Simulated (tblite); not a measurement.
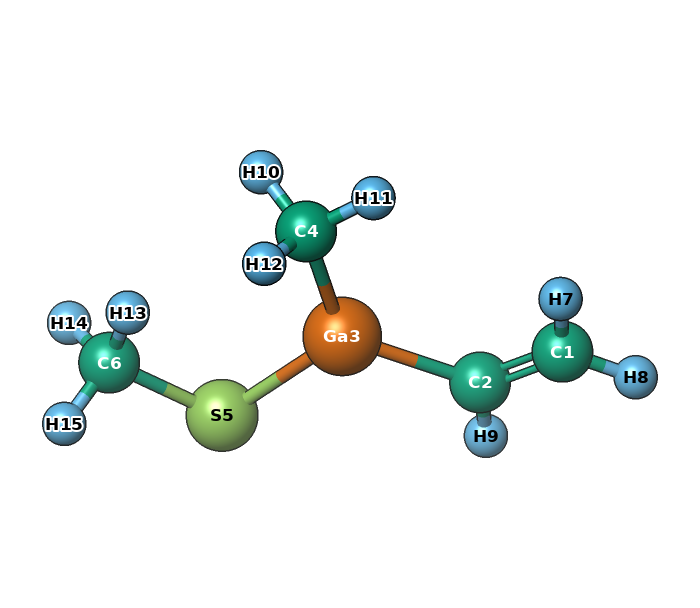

The geometry was computed by an optimisation with GFN2-xTB. A GFN2-xTB frequency run at this geometry shows a minimum.

Question: How are the neighbours of atom 4 arranged?

Answer: C4 has 4 neighbours (Ga3 at 2.05, H10 at 1.09, H11 at 1.09, H12 at 1.09 Å); the arrangement is tetrahedral.

Question: How are the neighbours of atom 2 arranged?

Answer: C2 has 3 neighbours (C1 at 1.33, Ga3 at 2.03, H9 at 1.09 Å); the arrangement is trigonal planar.

Question: What is the geometry at C6?

Answer: C6 has 4 neighbours (S5 at 1.84, H13 at 1.09, H14 at 1.09, H15 at 1.09 Å); the arrangement is tetrahedral.

Question: How are the neighbours of atom 3 arranged?

Answer: Ga3 has 3 neighbours (C2 at 2.03, C4 at 2.05, S5 at 2.26 Å); the arrangement is trigonal planar.

Question: What is the dihedral angle C4–Ga3–S5–C6?

Answer: 2° in size, that is syn (eclipsed).

Time and hardware: the GFN2-xTB harmonic vibrations run behind this (15 atoms in its input) took 0.37 s of wall time on one thread of Arm Neoverse V2, with a peak memory of 0.24 GiB. The host was shared with other jobs, which can slow a run.
